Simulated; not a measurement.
## Molecular dynamics, with input and output: HfH3O3F (part 1 of 4)

System: HfH3O3F.
Method: RKS PBE-D4/def2-SVP.

It belongs to a series of runs on one base structure; here: dynamics from the start.

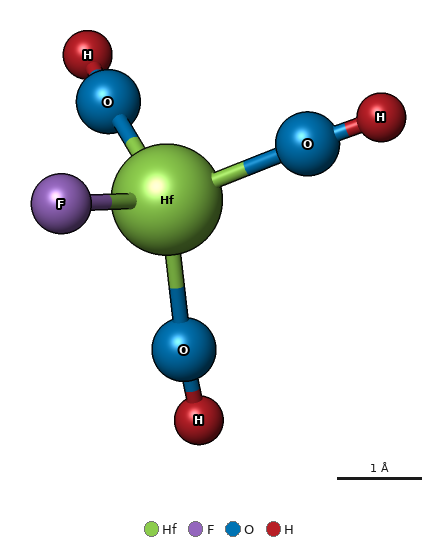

*The structure as given in the input (ball-and-stick view, seen at a tilt). Sticks mark near contacts.*

Bond lengths as drawn: F–Hf 1.94 Å, Hf–O 1.93 Å and H–O 0.96 Å.

**Input file**
```yaml
crystal:
  periodic: [false, false, false]
  atoms:
    - { symbol: Hf, position_ang: [-0.101271, -0.138357, 0.148501] }
    - { symbol: F, position_ang: [0.082651, 0.21587, 2.044999] }
    - { symbol: O, position_ang: [1.668154, -0.293566, -0.618136] }
    - { symbol: H, position_ang: [2.493907, -0.390744, -1.105147] }
    - { symbol: O, position_ang: [-1.06287, 1.33421, -0.6574] }
    - { symbol: H, position_ang: [-1.528196, 2.009756, -1.162947] }
    - { symbol: O, position_ang: [-1.083152, -1.790869, -0.070398] }
    - { symbol: H, position_ang: [-1.561223, -2.594799, -0.301971] }
basis:
  gaussian: { orbitals: def2-SVP }
hamiltonian:
  xc: pbe
  dispersion: d4
md:
  timestep: 1.0
  n_steps: 150
  ensemble: nve
  temperature: 1500.0
  initial_velocities: maxwell_boltzmann
  seed: 958683
```

Machine: 2 threads of Arm Neoverse V1, 24 GiB of memory available, shared host.

Command:
```bash
dft run input.yaml --threads 2 --pin off --max-ram 3072MiB --backend cpu --events-out ev --progress --plain --runs-dir out
```

**What the program printed**
```
Engine: dft, aarch64-unknown-linux-gnu
Functional definition: PBE
  parameter kappa = 0.804
  parameter beta = 0.06672455060314922
  exchange = pbe_x(kappa = kappa, mu = beta*pi^2/3)
  correlation = pbe_c(beta = beta)
1065 factors; their error is unknown
mean field evaluation 1: about -10186.7056 eV, gradient 1.1e2 eV
mean field evaluation 2: about -10046.1174 eV, gradient 2.7e2 eV
mean field evaluation 4: about -10205.1532 eV, gradient 2.2e1 eV
mean field evaluation 8: about -10205.9771 eV, gradient 2.3e-1 eV
mean field evaluation 16: about -10205.9074 eV, gradient 1.9e-4 eV
mean field -10205.90742461 eV, -375.0601800420 hartree, gradient 2.0e-5 eV, S^2 0.000000; 0 other end points of the search recorded, 0 dependent functions left out
the calculation of the forces begins
reference -10205.90749937 eV, -375.0601827892 hartree; 24, 24 occupied and 79, 79 virtual orbitals, 1065 factors
md step     0: t =     0.00 fs  T =  1500.0 K  F+E_penalty+E_count = -10206.03247252 eV  E_kin = 1.163340 eV  conserved = -10204.86913253 eV  (27 SCF iters)
these checks for a lower state are left out or cut short: starts, cluster_reference, orbital_swaps, neighbouring_geometries, increment
1065 factors; their error is unknown
mean field -10205.74332714 eV, -375.0541495713 hartree, gradient 1.4e-5 eV, S^2 0.000000; 0 other end points of the search recorded, 0 dependent functions left out
the calculation of the forces begins
reference -10205.74340158 eV, -375.0541523067 hartree; 24, 24 occupied and 79, 79 virtual orbitals, 1065 factors
md step     1: t =     1.00 fs  T =  1319.6 K  F+E_penalty+E_count = -10205.86754681 eV  E_kin = 1.023449 eV  conserved = -10204.84409757 eV  (29 SCF iters, 5 dispersion substeps)
[... from here on the SCF iterations and repeated set-up lines of each step are left out, up to the last step ...]
md step     2: t =     2.00 fs  T =  1051.2 K  F+E_penalty+E_count = -10205.64183578 eV  E_kin = 0.815237 eV  conserved = -10204.82659920 eV  (29 SCF iters, 5 dispersion substeps)
md step     3: t =     3.00 fs  T =  1034.6 K  F+E_penalty+E_count = -10205.62935671 eV  E_kin = 0.802383 eV  conserved = -10204.82697330 eV  (29 SCF iters, 5 dispersion substeps)
md step     4: t =     4.00 fs  T =  1267.5 K  F+E_penalty+E_count = -10205.82667013 eV  E_kin = 0.983037 eV  conserved = -10204.84363291 eV  (29 SCF iters, 5 dispersion substeps)
md step     5: t =     5.00 fs  T =  1424.4 K  F+E_penalty+E_count = -10205.97198094 eV  E_kin = 1.104677 eV  conserved = -10204.86730351 eV  (29 SCF iters, 5 dispersion substeps)
md step     6: t =     6.00 fs  T =  1193.0 K  F+E_penalty+E_count = -10205.77040003 eV  E_kin = 0.925229 eV  conserved = -10204.84517091 eV  (29 SCF iters, 5 dispersion substeps)
md step     7: t =     7.00 fs  T =  1012.1 K  F+E_penalty+E_count = -10205.59453854 eV  E_kin = 0.784982 eV  conserved = -10204.80955696 eV  (29 SCF iters, 5 dispersion substeps)
md step     8: t =     8.00 fs  T =  1258.3 K  F+E_penalty+E_count = -10205.83870412 eV  E_kin = 0.975867 eV  conserved = -10204.86283742 eV  (29 SCF iters, 5 dispersion substeps)
md step     9: t =     9.00 fs  T =  1298.1 K  F+E_penalty+E_count = -10205.86646008 eV  E_kin = 1.006732 eV  conserved = -10204.85972760 eV  (29 SCF iters, 5 dispersion substeps)
md step    10: t =    10.00 fs  T =  1013.7 K  F+E_penalty+E_count = -10205.62084631 eV  E_kin = 0.786179 eV  conserved = -10204.83466780 eV  (29 SCF iters, 5 dispersion substeps)
md step    11: t =    11.00 fs  T =   810.4 K  F+E_penalty+E_count = -10205.45331642 eV  E_kin = 0.628527 eV  conserved = -10204.82478895 eV  (30 SCF iters, 5 dispersion substeps)
md step    12: t =    12.00 fs  T =   896.5 K  F+E_penalty+E_count = -10205.52638056 eV  E_kin = 0.695325 eV  conserved = -10204.83105594 eV  (30 SCF iters, 5 dispersion substeps)
md step    13: t =    13.00 fs  T =  1144.6 K  F+E_penalty+E_count = -10205.73929573 eV  E_kin = 0.887737 eV  conserved = -10204.85155853 eV  (30 SCF iters, 5 dispersion substeps)
md step    14: t =    14.00 fs  T =  1182.3 K  F+E_penalty+E_count = -10205.78417189 eV  E_kin = 0.916967 eV  conserved = -10204.86720465 eV  (30 SCF iters, 5 dispersion substeps)
md step    15: t =    15.00 fs  T =   888.3 K  F+E_penalty+E_count = -10205.51470934 eV  E_kin = 0.688897 eV  conserved = -10204.82581235 eV  (30 SCF iters, 5 dispersion substeps)
md step    16: t =    16.00 fs  T =   863.7 K  F+E_penalty+E_count = -10205.49420239 eV  E_kin = 0.669888 eV  conserved = -10204.82431471 eV  (29 SCF iters, 5 dispersion substeps)
md step    17: t =    17.00 fs  T =  1122.6 K  F+E_penalty+E_count = -10205.73797245 eV  E_kin = 0.870642 eV  conserved = -10204.86733089 eV  (29 SCF iters, 5 dispersion substeps)
md step    18: t =    18.00 fs  T =  1053.4 K  F+E_penalty+E_count = -10205.66838129 eV  E_kin = 0.816939 eV  conserved = -10204.85144273 eV  (50 SCF iters, 5 dispersion substeps)
md step    19: t =    19.00 fs  T =   768.6 K  F+E_penalty+E_count = -10205.42687744 eV  E_kin = 0.596067 eV  conserved = -10204.83081004 eV  (30 SCF iters, 5 dispersion substeps)
md step    20: t =    20.00 fs  T =   637.1 K  F+E_penalty+E_count = -10205.31977478 eV  E_kin = 0.494120 eV  conserved = -10204.82565483 eV  (30 SCF iters, 5 dispersion substeps)
md step    21: t =    21.00 fs  T =   773.1 K  F+E_penalty+E_count = -10205.43431200 eV  E_kin = 0.599611 eV  conserved = -10204.83470147 eV  (30 SCF iters, 5 dispersion substeps)
md step    22: t =    22.00 fs  T =   990.6 K  F+E_penalty+E_count = -10205.62430264 eV  E_kin = 0.768274 eV  conserved = -10204.85602865 eV  (30 SCF iters, 5 dispersion substeps)
md step    23: t =    23.00 fs  T =   926.5 K  F+E_penalty+E_count = -10205.58279361 eV  E_kin = 0.718590 eV  conserved = -10204.86420396 eV  (30 SCF iters, 5 dispersion substeps)
md step    24: t =    24.00 fs  T =   603.4 K  F+E_penalty+E_count = -10205.28561257 eV  E_kin = 0.467943 eV  conserved = -10204.81767000 eV  (30 SCF iters, 5 dispersion substeps)
md step    25: t =    25.00 fs  T =   643.4 K  F+E_penalty+E_count = -10205.33293644 eV  E_kin = 0.498971 eV  conserved = -10204.83396535 eV  (30 SCF iters, 5 dispersion substeps)
md step    26: t =    26.00 fs  T =   872.4 K  F+E_penalty+E_count = -10205.54291951 eV  E_kin = 0.676633 eV  conserved = -10204.86628613 eV  (30 SCF iters, 5 dispersion substeps)
md step    27: t =    27.00 fs  T =   755.9 K  F+E_penalty+E_count = -10205.43375473 eV  E_kin = 0.586208 eV  conserved = -10204.84754655 eV  (30 SCF iters, 5 dispersion substeps)
md step    28: t =    28.00 fs  T =   480.7 K  F+E_penalty+E_count = -10205.20242315 eV  E_kin = 0.372790 eV  conserved = -10204.82963321 eV  (30 SCF iters, 5 dispersion substeps)
md step    29: t =    29.00 fs  T =   377.6 K  F+E_penalty+E_count = -10205.11901942 eV  E_kin = 0.292851 eV  conserved = -10204.82616826 eV  (31 SCF iters, 5 dispersion substeps)
md step    30: t =    30.00 fs  T =   523.7 K  F+E_penalty+E_count = -10205.24210884 eV  E_kin = 0.406172 eV  conserved = -10204.83593677 eV  (30 SCF iters, 5 dispersion substeps)
md step    31: t =    31.00 fs  T =   718.3 K  F+E_penalty+E_count = -10205.41433878 eV  E_kin = 0.557111 eV  conserved = -10204.85722736 eV  (30 SCF iters, 5 dispersion substeps)
md step    32: t =    32.00 fs  T =   616.4 K  F+E_penalty+E_count = -10205.33940574 eV  E_kin = 0.478063 eV  conserved = -10204.86134271 eV  (30 SCF iters, 5 dispersion substeps)
md step    33: t =    33.00 fs  T =   318.0 K  F+E_penalty+E_count = -10205.06060166 eV  E_kin = 0.246618 eV  conserved = -10204.81398318 eV  (30 SCF iters, 5 dispersion substeps)
md step    34: t =    34.00 fs  T =   434.4 K  F+E_penalty+E_count = -10205.17575368 eV  E_kin = 0.336889 eV  conserved = -10204.83886433 eV  (31 SCF iters, 5 dispersion substeps)
md step    35: t =    35.00 fs  T =   689.5 K  F+E_penalty+E_count = -10205.40090279 eV  E_kin = 0.534746 eV  conserved = -10204.86615684 eV  (29 SCF iters, 5 dispersion substeps)
md step    36: t =    36.00 fs  T =   587.2 K  F+E_penalty+E_count = -10205.30169464 eV  E_kin = 0.455402 eV  conserved = -10204.84629309 eV  (29 SCF iters, 5 dispersion substeps)
md step    37: t =    37.00 fs  T =   349.7 K  F+E_penalty+E_count = -10205.10039947 eV  E_kin = 0.271184 eV  conserved = -10204.82921551 eV  (30 SCF iters, 5 dispersion substeps)
md step    38: t =    38.00 fs  T =   297.9 K  F+E_penalty+E_count = -10205.05746955 eV  E_kin = 0.231076 eV  conserved = -10204.82639393 eV  (30 SCF iters, 5 dispersion substeps)
md step    39: t =    39.00 fs  T =   494.7 K  F+E_penalty+E_count = -10205.22074827 eV  E_kin = 0.383635 eV  conserved = -10204.83711368 eV  (30 SCF iters, 5 dispersion substeps)
md step    40: t =    40.00 fs  T =   720.4 K  F+E_penalty+E_count = -10205.41811631 eV  E_kin = 0.558744 eV  conserved = -10204.85937214 eV  (30 SCF iters, 5 dispersion substeps)
md step    41: t =    41.00 fs  T =   629.2 K  F+E_penalty+E_count = -10205.34685854 eV  E_kin = 0.487973 eV  conserved = -10204.85888564 eV  (30 SCF iters, 5 dispersion substeps)
md step    42: t =    42.00 fs  T =   390.9 K  F+E_penalty+E_count = -10205.11408829 eV  E_kin = 0.303159 eV  conserved = -10204.81092945 eV  (30 SCF iters, 5 dispersion substeps)
md step    43: t =    43.00 fs  T =   584.1 K  F+E_penalty+E_count = -10205.29872801 eV  E_kin = 0.453025 eV  conserved = -10204.84570296 eV  (30 SCF iters, 5 dispersion substeps)
md step    44: t =    44.00 fs  T =   819.8 K  F+E_penalty+E_count = -10205.50177178 eV  E_kin = 0.635803 eV  conserved = -10204.86596879 eV  (29 SCF iters, 5 dispersion substeps)
md step    45: t =    45.00 fs  T =   680.9 K  F+E_penalty+E_count = -10205.37165117 eV  E_kin = 0.528048 eV  conserved = -10204.84360295 eV  (29 SCF iters, 5 dispersion substeps)
md step    46: t =    46.00 fs  T =   456.6 K  F+E_penalty+E_count = -10205.18197350 eV  E_kin = 0.354092 eV  conserved = -10204.82788146 eV  (30 SCF iters, 5 dispersion substeps)
md step    47: t =    47.00 fs  T =   453.0 K  F+E_penalty+E_count = -10205.17853968 eV  E_kin = 0.351308 eV  conserved = -10204.82723165 eV  (30 SCF iters, 5 dispersion substeps)
md step    48: t =    48.00 fs  T =   687.0 K  F+E_penalty+E_count = -10205.37396710 eV  E_kin = 0.532819 eV  conserved = -10204.84114797 eV  (30 SCF iters, 5 dispersion substeps)
md step    49: t =    49.00 fs  T =   881.3 K  F+E_penalty+E_count = -10205.54810192 eV  E_kin = 0.683518 eV  conserved = -10204.86458354 eV  (30 SCF iters, 5 dispersion substeps)
md step    50: t =    50.00 fs  T =   708.8 K  F+E_penalty+E_count = -10205.40106729 eV  E_kin = 0.549701 eV  conserved = -10204.85136634 eV  (29 SCF iters, 5 dispersion substeps)
md step    51: t =    51.00 fs  T =   510.3 K  F+E_penalty+E_count = -10205.20440422 eV  E_kin = 0.395734 eV  conserved = -10204.80866988 eV  (29 SCF iters, 5 dispersion substeps)
md step    52: t =    52.00 fs  T =   757.4 K  F+E_penalty+E_count = -10205.44495006 eV  E_kin = 0.587446 eV  conserved = -10204.85750432 eV  (29 SCF iters, 5 dispersion substeps)
md step    53: t =    53.00 fs  T =   884.0 K  F+E_penalty+E_count = -10205.54832663 eV  E_kin = 0.685562 eV  conserved = -10204.86276417 eV  (29 SCF iters, 5 dispersion substeps)
md step    54: t =    54.00 fs  T =   652.8 K  F+E_penalty+E_count = -10205.34420579 eV  E_kin = 0.506314 eV  conserved = -10204.83789164 eV  (29 SCF iters, 5 dispersion substeps)
md step    55: t =    55.00 fs  T =   439.1 K  F+E_penalty+E_count = -10205.16628212 eV  E_kin = 0.340528 eV  conserved = -10204.82575409 eV  (30 SCF iters, 5 dispersion substeps)
md step    56: t =    56.00 fs  T =   492.1 K  F+E_penalty+E_count = -10205.21097293 eV  E_kin = 0.381615 eV  conserved = -10204.82935784 eV  (30 SCF iters, 5 dispersion substeps)
md step    57: t =    57.00 fs  T =   737.7 K  F+E_penalty+E_count = -10205.42040237 eV  E_kin = 0.572131 eV  conserved = -10204.84827138 eV  (30 SCF iters, 5 dispersion substeps)
md step    58: t =    58.00 fs  T =   823.8 K  F+E_penalty+E_count = -10205.50714613 eV  E_kin = 0.638878 eV  conserved = -10204.86826822 eV  (30 SCF iters, 5 dispersion substeps)
md step    59: t =    59.00 fs  T =   550.2 K  F+E_penalty+E_count = -10205.25944401 eV  E_kin = 0.426744 eV  conserved = -10204.83269999 eV  (29 SCF iters, 5 dispersion substeps)
md step    60: t =    60.00 fs  T =   490.2 K  F+E_penalty+E_count = -10205.19816580 eV  E_kin = 0.380197 eV  conserved = -10204.81796873 eV  (30 SCF iters, 5 dispersion substeps)
md step    61: t =    61.00 fs  T =   789.3 K  F+E_penalty+E_count = -10205.48008259 eV  E_kin = 0.612160 eV  conserved = -10204.86792286 eV  (30 SCF iters, 5 dispersion substeps)
md step    62: t =    62.00 fs  T =   784.6 K  F+E_penalty+E_count = -10205.46249912 eV  E_kin = 0.608506 eV  conserved = -10204.85399266 eV  (29 SCF iters, 5 dispersion substeps)
md step    63: t =    63.00 fs  T =   529.0 K  F+E_penalty+E_count = -10205.24139240 eV  E_kin = 0.410284 eV  conserved = -10204.83110871 eV  (30 SCF iters, 5 dispersion substeps)
md step    64: t =    64.00 fs  T =   421.1 K  F+E_penalty+E_count = -10205.15150673 eV  E_kin = 0.326602 eV  conserved = -10204.82490478 eV  (30 SCF iters, 5 dispersion substeps)
md step    65: t =    65.00 fs  T =   597.1 K  F+E_penalty+E_count = -10205.29767480 eV  E_kin = 0.463115 eV  conserved = -10204.83456022 eV  (30 SCF iters, 5 dispersion substeps)
md step    66: t =    66.00 fs  T =   859.5 K  F+E_penalty+E_count = -10205.52471346 eV  E_kin = 0.666614 eV  conserved = -10204.85809934 eV  (30 SCF iters, 5 dispersion substeps)
md step    67: t =    67.00 fs  T =   822.2 K  F+E_penalty+E_count = -10205.50132019 eV  E_kin = 0.637637 eV  conserved = -10204.86368311 eV  (29 SCF iters, 5 dispersion substeps)
md step    68: t =    68.00 fs  T =   567.1 K  F+E_penalty+E_count = -10205.25211873 eV  E_kin = 0.439851 eV  conserved = -10204.81226779 eV  (30 SCF iters, 5 dispersion substeps)
md step    69: t =    69.00 fs  T =   736.5 K  F+E_penalty+E_count = -10205.41348221 eV  E_kin = 0.571166 eV  conserved = -10204.84231578 eV  (30 SCF iters, 5 dispersion substeps)
md step    70: t =    70.00 fs  T =  1001.5 K  F+E_penalty+E_count = -10205.64539743 eV  E_kin = 0.776722 eV  conserved = -10204.86867592 eV  (29 SCF iters, 5 dispersion substeps)
md step    71: t =    71.00 fs  T =   871.4 K  F+E_penalty+E_count = -10205.51955716 eV  E_kin = 0.675796 eV  conserved = -10204.84376148 eV  (29 SCF iters, 5 dispersion substeps)
md step    72: t =    72.00 fs  T =   649.8 K  F+E_penalty+E_count = -10205.33104077 eV  E_kin = 0.503934 eV  conserved = -10204.82710669 eV  (29 SCF iters, 5 dispersion substeps)
md step    73: t =    73.00 fs  T =   662.2 K  F+E_penalty+E_count = -10205.34103587 eV  E_kin = 0.513564 eV  conserved = -10204.82747166 eV  (30 SCF iters, 5 dispersion substeps)
md step    74: t =    74.00 fs  T =   906.9 K  F+E_penalty+E_count = -10205.54682824 eV  E_kin = 0.703371 eV  conserved = -10204.84345757 eV  (29 SCF iters, 5 dispersion substeps)
md step    75: t =    75.00 fs  T =  1075.2 K  F+E_penalty+E_count = -10205.70028892 eV  E_kin = 0.833883 eV  conserved = -10204.86640588 eV  (29 SCF iters, 5 dispersion substeps)
md step    76: t =    76.00 fs  T =   867.6 K  F+E_penalty+E_count = -10205.51977014 eV  E_kin = 0.672852 eV  conserved = -10204.84691795 eV  (29 SCF iters, 5 dispersion substeps)
md step    77: t =    77.00 fs  T =   702.5 K  F+E_penalty+E_count = -10205.35511444 eV  E_kin = 0.544860 eV  conserved = -10204.81025425 eV  (30 SCF iters, 5 dispersion substeps)
md step    78: t =    78.00 fs  T =   972.5 K  F+E_penalty+E_count = -10205.61696065 eV  E_kin = 0.754214 eV  conserved = -10204.86274702 eV  (29 SCF iters, 5 dispersion substeps)
md step    79: t =    79.00 fs  T =  1050.2 K  F+E_penalty+E_count = -10205.67499216 eV  E_kin = 0.814469 eV  conserved = -10204.86052291 eV  (29 SCF iters, 5 dispersion substeps)
md step    80: t =    80.00 fs  T =   791.8 K  F+E_penalty+E_count = -10205.44927932 eV  E_kin = 0.614107 eV  conserved = -10204.83517237 eV  (30 SCF iters, 5 dispersion substeps)
md step    81: t =    81.00 fs  T =   598.2 K  F+E_penalty+E_count = -10205.28926743 eV  E_kin = 0.463934 eV  conserved = -10204.82533345 eV  (30 SCF iters, 5 dispersion substeps)
md step    82: t =    82.00 fs  T =   676.5 K  F+E_penalty+E_count = -10205.35621754 eV  E_kin = 0.524651 eV  conserved = -10204.83156684 eV  (30 SCF iters, 5 dispersion substeps)
md step    83: t =    83.00 fs  T =   900.6 K  F+E_penalty+E_count = -10205.55039546 eV  E_kin = 0.698499 eV  conserved = -10204.85189653 eV  (30 SCF iters, 5 dispersion substeps)
md step    84: t =    84.00 fs  T =   910.6 K  F+E_penalty+E_count = -10205.57239178 eV  E_kin = 0.706243 eV  conserved = -10204.86614865 eV  (30 SCF iters, 5 dispersion substeps)
md step    85: t =    85.00 fs  T =   611.9 K  F+E_penalty+E_count = -10205.30062003 eV  E_kin = 0.474554 eV  conserved = -10204.82606568 eV  (30 SCF iters, 5 dispersion substeps)
md step    86: t =    86.00 fs  T =   606.0 K  F+E_penalty+E_count = -10205.29518865 eV  E_kin = 0.470025 eV  conserved = -10204.82516380 eV  (30 SCF iters, 5 dispersion substeps)
md step    87: t =    87.00 fs  T =   888.1 K  F+E_penalty+E_count = -10205.55709111 eV  E_kin = 0.688777 eV  conserved = -10204.86831382 eV  (30 SCF iters, 5 dispersion substeps)
```

The PBE-D4/def2-SVP dynamics run behind this (8 atoms in its input) took 5.3 min on 2 threads of Arm Neoverse V1. The machine was shared, so the time is rough. The program was a development build.
